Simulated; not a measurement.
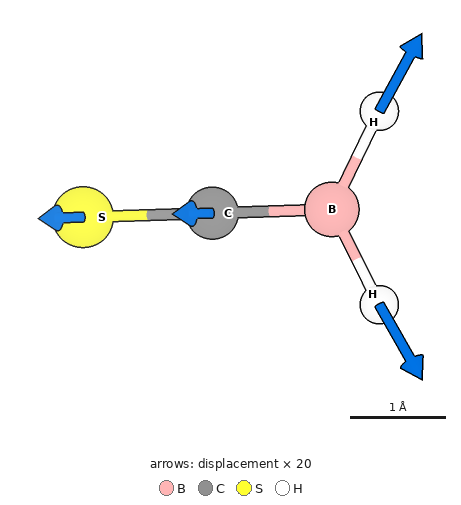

A relaxation of CH2BS (multiplicity 2). The starting structure is drawn; blue arrows show the displacements, 20 times their true length. The two geometries are superimposed by the best rigid fit.

The picture is a ball-and-stick view, seen at a tilt.

The run was meant to prepare an end point of a later path (hydrogen shift) calculation, from a guessed geometry; whether the relaxed structure still is that end point isn't judged here.

Computed with an electronic-structure code, UKS PBE-D4/def2-SVP. Settings: collinear spin; force threshold 0.02 eV/Å; at most 50 steps.

Q: Which element moves most?

A: Hydrogen: up to 0.048 Å, against 0.028 Å for sulfur.

Q: What happened in the run?

A: Over 2 geometry steps the energy falls by 0.069 eV. Largest force component: 1.2 eV/Å at the start, 0.016 eV/Å at the end. The largest moves after the best rigid fit, 0.048 Å, are those of H atoms. By element the largest moves are H 0.048 Å, S 0.028 Å, C 0.025 Å, B 0.002 Å. Among the contacts that change: B–H 1.169 → 1.217 Å, B–C 1.440 → 1.465 Å.

Run time: the PBE-D4/def2-SVP relaxation behind this (5 atoms in its input) took 6.7 s on one thread (processor not recorded). Command: `dft run input.yaml --threads 1 --pin off --max-ram 2048MiB --backend cpu --events-out ev --progress --plain --runs-dir out`. The program was a development build.
